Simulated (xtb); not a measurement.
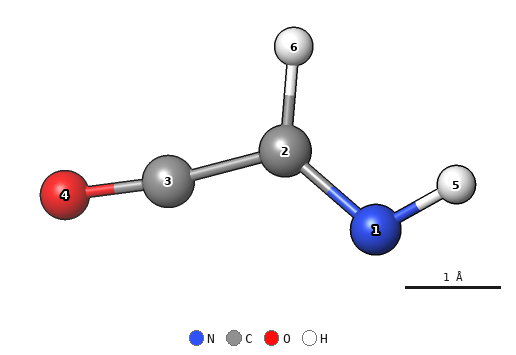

*The structure as given in the input (ball-and-stick view, seen at a tilt; atoms are numbered from 1 in the order of the input).*

Bond lengths as drawn: C–C 1.34 Å, C–H 1.10 Å, C–N 1.31 Å, C–O 1.16 Å and H–N 1.02 Å.

**Geometry relaxation of C2H2NO (part 1 of 2)**

- system: C2H2NO, multiplicity 2
- method: GFN2-xTB (xtb 6.7.1)

The geometry comes from this level: GFN2-xTB.

### The input (input.xyz)
```
6
C2H2NO
N     -0.56370000     0.54318000    -1.07072000
C     -0.10209000     0.13694000     0.08474000
C      0.75015000    -0.87602000     0.29829000
O      1.47714000    -1.72469000     0.61824000
H     -1.19890000     1.33075000    -0.98641000
H     -0.36261000     0.58983000     1.05587000
```

Run on 1 thread of Intel Xeon @ 2.50GHz (Skylake/Cascade Lake), 189 GiB of memory available, shared host.

Command:
```bash
xtb -o vtight --gfn 2 -u 1 -- input.xyz | tee xtb.out
```

### Log
```
* xtb version 6.7.1
   ID    Z sym.   atoms
    1    7 N      1
    2    6 C      2, 3
    3    8 O      4
    4    1 H      5, 6

           -------------------------------------------------
          |                Calculation Setup                |
           -------------------------------------------------

          program call               : xtb -o vtight --gfn 2 -u 1 -- input.xyz
          coordinate file            : input.xyz
          omp threads                :                     1

           -------------------------------------------------
          |                 G F N 2 - x T B                 |
           -------------------------------------------------

      * Hamiltonian:
        H0-scaling (s, p, d)           1.850000    2.230000    2.230000
        zeta-weighting                 0.500000
      * Dispersion:
        s8                             2.700000
        a1                             0.520000
        a2                             5.000000
        s9                             5.000000
      * Repulsion:
        kExp                           1.500000    1.000000
        rExp                           1.000000
      * Coulomb:
        alpha                          2.000000
        third order                    shell-resolved
        anisotropic                    true
        a3                             3.000000
        a5                             4.000000
        cn-shift                       1.200000
        cn-exp                         4.000000
        max-rad                        5.000000

          ...................................................
          :                      SETUP                      :
          :.................................................:
          :  # basis functions                  18          :
          :  # atomic orbitals                  18          :
          :  # shells                           10          :
          :  # electrons                        21          :
          :  max. iterations                   250          :
          :  Hamiltonian                  GFN2-xTB          :
          :  restarted?                      false          :
          :  GBSA solvation                  false          :
          :  PC potential                    false          :
          :  electronic temp.          300.0000000     K    :
          :  accuracy                    1.0000000          :
          :  -> integral cutoff          0.2500000E+02      :
          :  -> integral neglect         0.1000000E-07      :
          :  -> SCF convergence          0.1000000E-05 Eh   :
          :  -> wf. convergence          0.1000000E-03 e    :
          :  Broyden damping             0.4000000          :
          :  net charge                          0          :
          :  unpaired electrons                  1          :
          ...................................................

 iter      E             dE          RMSdq      gap      omega  full diag
   1    -12.3020926 -0.123021E+02  0.571E+00    1.93       0.0  T
   2    -12.3271651 -0.250725E-01  0.355E+00    1.09       1.0  T
   3    -12.3311897 -0.402466E-02  0.206E+00    1.65       1.0  T
   4    -12.3382849 -0.709516E-02  0.355E-01    1.28       1.0  T
   5    -12.3391590 -0.874128E-03  0.998E-02    1.37       1.0  T
   6    -12.3391710 -0.119851E-04  0.264E-02    1.36       1.5  T
   7    -12.3391726 -0.161204E-05  0.134E-02    1.36       3.0  T
   8    -12.3391732 -0.641758E-06  0.193E-03    1.36      21.2  T
   9    -12.3391733 -0.142079E-07  0.854E-04    1.36      47.8  T
  10    -12.3391733 -0.328141E-09  0.226E-04    1.36     180.5  T

   *** convergence criteria satisfied after 10 iterations ***

         #    Occupation            Energy/Eh            Energy/eV
      -------------------------------------------------------------
         1        2.0000           -0.7802965             -21.2329
       ...           ...                  ...                  ...
         5        2.0000           -0.6053506             -16.4724
         6        2.0000           -0.5889238             -16.0254
         7        2.0000           -0.5444670             -14.8157
         8        2.0000           -0.5069217             -13.7940
         9        2.0000           -0.4774855             -12.9930
        10        2.0000           -0.3908567             -10.6358
        11        1.0000           -0.3403661              -9.2618 (HOMO)
        12                         -0.2903932              -7.9020 (LUMO)
        13                         -0.1783290              -4.8526
        14                          0.0956551               2.6029
        15                          0.1157799               3.1505
        16                          0.2718976               7.3987
       ...                                ...                  ...
        18                          1.0346198              28.1534
      -------------------------------------------------------------
                  HL-Gap            0.0499730 Eh            1.3598 eV
             Fermi-level           -0.3404955 Eh           -9.2654 eV

 SCC (total)                   0 d,  0 h,  0 min,  0.007 sec
 SCC setup                      ...        0 min,  0.000 sec (  1.985%)
 Dispersion                     ...        0 min,  0.000 sec (  1.454%)
 classical contributions        ...        0 min,  0.000 sec (  0.340%)
 integral evaluation            ...        0 min,  0.001 sec ( 13.497%)
 iterations                     ...        0 min,  0.003 sec ( 53.027%)
 molecular gradient             ...        0 min,  0.002 sec ( 26.427%)
 printout                       ...        0 min,  0.000 sec (  2.847%)

         :::::::::::::::::::::::::::::::::::::::::::::::::::::
         ::                     SUMMARY                     ::
         :::::::::::::::::::::::::::::::::::::::::::::::::::::
         :: total energy             -12.175235358101 Eh    ::
         :: gradient norm              0.000890232041 Eh/a0 ::
         :: HOMO-LUMO gap              1.359833343377 eV    ::
         ::.................................................::
         :: SCC energy               -12.339173358364 Eh    ::
         :: -> isotropic ES            0.023298962527 Eh    ::
         :: -> anisotropic ES          0.003092211986 Eh    ::
         :: -> anisotropic XC          0.010714232828 Eh    ::
         :: -> dispersion             -0.002220186111 Eh    ::
         :: repulsion energy           0.163938000263 Eh    ::
         :: add. restraining           0.000000000000 Eh    ::
         :: total charge              -0.000000000000 e     ::
         :::::::::::::::::::::::::::::::::::::::::::::::::::::

      -----------------------------------------------------------
     |                   =====================                   |
     |                        A N C O P T                        |
     |                   =====================                   |
     |               Approximate Normal Coordinate               |
     |                Rational Function Optimizer                |
      -----------------------------------------------------------
      -----------------------------------------------------------
     |                   =====================                   |
     |                        A N C O P T                        |
     |                   =====================                   |
     |               Approximate Normal Coordinate               |
     |                Rational Function Optimizer                |
      -----------------------------------------------------------

          ...................................................
          :                      SETUP                      :
          :.................................................:
          :   optimization level         verytight          :
          :   max. optcycles                   200          :
          :   ANC micro-cycles                  20          :
          :   degrees of freedom                12          :
          :.................................................:
          :   RF solver                   davidson          :
          :   write xtbopt.log                true          :
          :   linear?                        false          :
          :   energy convergence         0.1000000E-06 Eh   :
          :   grad. convergence          0.2000000E-03 Eh/α :
          :   maxmium RF displ.          1.0000000          :
          :   Hlow (freq-cutoff)         0.1000000E-01      :
          :   Hmax (freq-cutoff)         5.0000000          :
          :   S6 in model hess.         20.0000000          :
          ...................................................

generating ANC from exact Hessian ...
Using Lindh-Hessian (1995)
 Shifting diagonal of input Hessian by    8.8013276061020204E-003
 Lowest  eigenvalues of input Hessian
    0.000000    0.000000    0.000000    0.000000    0.000000    0.000000
    0.010000    0.044434    0.061599    0.083311    0.121291    0.222966
    0.519316    0.632954    1.043629    1.414268    1.911833    2.718246
 Highest eigenvalues
    0.519316    0.632954    1.043629    1.414268    1.911833    2.718246

........................................................................
.............................. CYCLE    1 ..............................
........................................................................

 iter      E             dE          RMSdq      gap      omega  full diag
   1    -12.3391733 -0.123392E+02  0.649E-05    1.36       0.0  T
   2    -12.3391733 -0.292566E-11  0.338E-05    1.36    1209.1  T
   3    -12.3391733 -0.879297E-12  0.271E-05    1.36    1504.5  T
     SCC iter.                  ...        0 min,  0.002 sec
     gradient                   ...        0 min,  0.002 sec
 * total energy  :   -12.1752354 Eh     change       -0.2744471E-09 Eh
   gradient norm :     0.0008994 Eh/α   predicted     0.0000000E+00 (-100.00%)
   displ. norm   :     0.0088714 α      lambda       -0.8182178E-06
   maximum displ.:     0.0086877 α      in ANC's #1, #2, #4, ...

........................................................................
.............................. CYCLE    2 ..............................
........................................................................

 iter      E             dE          RMSdq      gap      omega  full diag
   1    -12.3393853 -0.123394E+02  0.217E-02    1.36       0.0  T
   2    -12.3393855 -0.189533E-06  0.122E-02    1.36       3.4  T
   3    -12.3393854  0.924390E-07  0.616E-03    1.36       6.6  T
   4    -12.3393856 -0.178635E-06  0.162E-03    1.36      25.2  T
   5    -12.3393856 -0.419759E-08  0.769E-04    1.36      53.1  T
   6    -12.3393856 -0.116046E-08  0.816E-05    1.36     500.3  T
     SCC iter.                  ...        0 min,  0.002 sec
     gradient                   ...        0 min,  0.002 sec
 * total energy  :   -12.1752351 Eh     change        0.2908929E-06 Eh
   gradient norm :     0.0004781 Eh/α   predicted    -0.4092165E-06 (-240.68%)
   displ. norm   :     0.0076205 α      lambda       -0.9957337E-06
   maximum displ.:     0.0074072 α      in ANC's #1, #2, #3, ...

........................................................................
.............................. CYCLE    3 ..............................
........................................................................

 iter      E             dE          RMSdq      gap      omega  full diag
   1    -12.3394313 -0.123394E+02  0.171E-02    1.36       0.0  T
   2    -12.3394313 -0.299521E-07  0.970E-03    1.36       4.2  T
   3    -12.3394313  0.132382E-07  0.221E-03    1.36      18.5  T
   4    -12.3394313 -0.203865E-07  0.900E-04    1.36      45.4  T
   5    -12.3394313 -0.130165E-08  0.277E-04    1.36     147.6  T
     SCC iter.                  ...        0 min,  0.001 sec
     gradient                   ...        0 min,  0.002 sec
 * total energy  :   -12.1752356 Eh     change       -0.4835303E-06 Eh
   gradient norm :     0.0006844 Eh/α   predicted    -0.4974128E-06 (   2.87%)
   displ. norm   :     0.0020358 α      lambda       -0.3515894E-06
   maximum displ.:     0.0014829 α      in ANC's #3, #1, #2, ...

........................................................................
.............................. CYCLE    4 ..............................
........................................................................

 iter      E             dE          RMSdq      gap      omega  full diag
   1    -12.3392527 -0.123393E+02  0.624E-03    1.36       0.0  T
   2    -12.3392528 -0.938650E-07  0.430E-03    1.36       9.5  T
   3    -12.3392529 -0.588045E-07  0.212E-03    1.36      19.2  T
   4    -12.3392529 -0.452332E-10  0.742E-04    1.36      55.0  T
   5    -12.3392529 -0.248076E-08  0.140E-04    1.36     291.9  T
     SCC iter.                  ...        0 min,  0.001 sec
     gradient                   ...        0 min,  0.001 sec
 * total energy  :   -12.1752356 Eh     change       -0.7449682E-07 Eh
   gradient norm :     0.0004452 Eh/α   predicted    -0.1762077E-06 ( 136.53%)
   displ. norm   :     0.0016442 α      lambda       -0.1566939E-06
   maximum displ.:     0.0011622 α      in ANC's #2, #3, #1, ...

........................................................................
.............................. CYCLE    5 ..............................
........................................................................
```

The xtb run behind this (6 atoms in its input) took 0.09 s of wall time on one thread of Intel Xeon at 2.5 GHz (Skylake/Cascade Lake). The machine was shared with other jobs, which can slow a run.
